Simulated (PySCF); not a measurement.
Run report: C4H9N, NMR shielding calculation

System: C4H9N (2-methylallylamine), SMILES C=C(C)CN.
Method: GIAO B3LYP/pcSseg-1 NMR shielding, non-relativistic, gas phase (PySCF 2.14.0).

The geometry comes from this level: GFN2-xTB, MD frame at 11475 fs, 100 K. Figures and captions count atoms from 1; the log counts them from 0 in places.

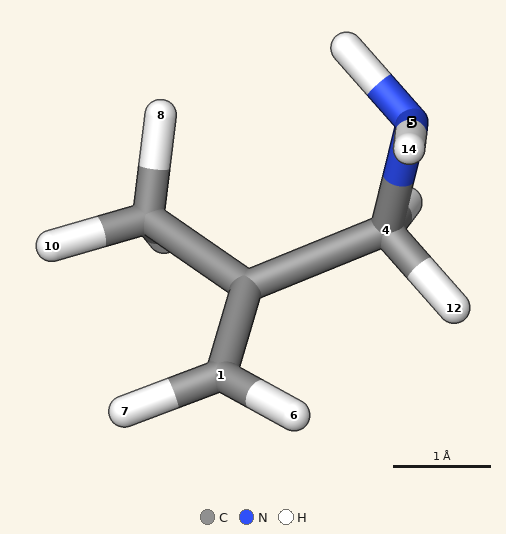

Figure 1. The structure (stick view, seen at a tilt; atoms are numbered from 1 in the order of the input). Bond lengths as drawn: C–C 1.32 to 1.55 Å, C–H 1.07 to 1.10 Å, C–N 1.44 Å and H–N 1.02 to 1.03 Å.

Input file
```
{"job": {"kind": "nmr", "xc": "B3LYP", "basis": "pcSseg-1", "pop": false}, "charge": 0, "multiplicity": 1}
C      0.579443    -0.768815     1.140109
C      1.740050    -0.371617     0.641961
C      3.029871    -1.118816     0.775484
C      1.774621     0.818391    -0.350588
N      1.549738     0.478483    -1.734055
H     -0.356743    -0.258544     0.934534
H      0.538553    -1.618368     1.791701
H      3.383406    -1.308769    -0.233435
H      3.752442    -0.518638     1.302724
H      2.883678    -2.055939     1.279606
H      2.709384     1.343554    -0.259510
H      0.979389     1.525138    -0.057295
H      2.204741    -0.248267    -2.066887
H      0.604806     0.126882    -1.889951
```

The first line tells a small driver script what to run in PySCF; the rest is the geometry in Å.

Run on 1 CPU thread, shared host.

Launched with:
```bash
OMP_NUM_THREADS=1 python <driver script> task.json out
```

The program's output
```
coarse grid: 10992 points
cycle   1  E = -212.4460011438  dE =  3.869e-01  |g| = 4.911e-01  |ddm| = 3.189e+00
cycle   2  E = -212.4274145276  dE =  1.859e-02  |g| = 5.779e-01  |ddm| = 9.312e-01
cycle   3  E = -212.5068504195  dE = -7.944e-02  |g| = 5.792e-02  |ddm| = 5.052e-01
cycle   4  E = -212.5073909306  dE = -5.405e-04  |g| = 2.647e-02  |ddm| = 6.485e-02
cycle   5  E = -212.5075465704  dE = -1.556e-04  |g| = 5.306e-03  |ddm| = 2.634e-02
cycle   6  E = -212.5075512161  dE = -4.646e-06  |g| = 2.855e-03  |ddm| = 6.207e-03
final grid: 104176 points
cycle   7  E = -212.5462025756  dE = -2.624e-05  |g| = 8.811e-03  |ddm| = 2.410e-02
cycle   8  E = -212.5461727107  dE =  2.986e-05  |g| = 1.399e-02  |ddm| = 1.900e-02
cycle   9  E = -212.5462213940  dE = -4.868e-05  |g| = 1.903e-03  |ddm| = 1.205e-02
cycle  10  E = -212.5462222954  dE = -9.013e-07  |g| = 1.895e-04  |ddm| = 1.494e-03
cycle  11  E = -212.5462223006  dE = -5.267e-09  |g| = 1.063e-04  |ddm| = 1.888e-04
cycle  12  E = -212.5462223031  dE = -2.418e-09  |g| = 1.771e-05  |ddm| = 1.008e-04
cycle  13  E = -212.5462223031  dE = -7.049e-11  |g| = 2.197e-06  |ddm| = 1.907e-05
```

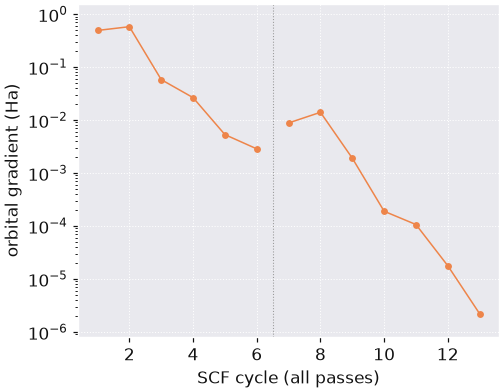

Figure 2. Convergence of the self-consistent field: orbital gradient against the SCF cycle. The dotted line marks the change from a coarse to the final integration grid. The first 6 cycles use a coarse grid, the final grid takes over at cycle 7, and the field converges after 13 cycles in all.

```
converged SCF energy = -212.5462223031

GIAO shielding tensors (ppm)
atom      isotropic    diamagn.    paramagn.     s11        s22        s33       span
  0 C       65.507     256.677    -191.170    -38.746     94.306    140.961    179.707
  1 C       15.080     264.431    -249.351   -115.313      7.362    153.193    268.506
  2 C      160.546     246.896     -86.350    143.447    157.663    180.528     37.080
  3 C      125.282     245.555    -120.272    105.610    126.258    143.979     38.369
  4 N      214.066     317.743    -103.677    185.286    212.918    243.994     58.708
  5 H       26.542      34.669      -8.126     23.514     25.503     30.609      7.095
  6 H       26.948      32.594      -5.647     24.205     25.795     30.844      6.639
  7 H       29.969      29.719       0.250     25.847     30.132     33.927      8.079
  8 H       30.202      27.795       2.407     26.685     28.160     35.761      9.077
  9 H       30.380      29.589       0.792     26.772     29.108     35.262      8.490
 10 H       29.205      30.929      -1.724     25.379     29.120     33.117      7.738
 11 H       28.349      32.264      -3.915     24.092     28.276     32.678      8.586
 12 H       30.247      31.667      -1.420     23.854     29.286     37.600     13.746
 13 H       31.081      34.827      -3.746     25.175     28.938     39.129     13.954
```

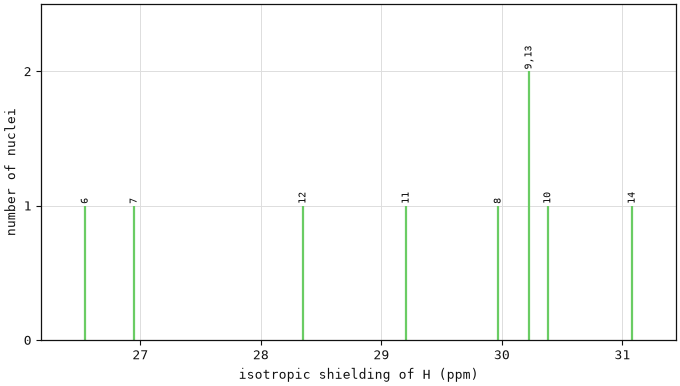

Figure 3. Isotropic shieldings of the hydrogen nuclei in this fixed geometry, labelled by atom number; shielding grows to the right, so chemical shift grows to the left. The least shielded is H6 (26.5 ppm), the most shielded H14 (31.1 ppm).

Key numbers

- outcome: converged
- total energy: −212.546222 hartree
- HOMO: −6.31 eV
- LUMO: 0.27 eV
- dipole moment: 1.15 D
- isotropic shielding, C: 15.1 to 160.5 ppm
- isotropic shielding, N: 214.1 ppm
- isotropic shielding, H: 26.5 to 31.1 ppm
- wall time: 7.6 s
- peak memory: 0.63 GiB

Hardware: one thread of AMD EPYC 9B14. The machine was shared with other jobs.
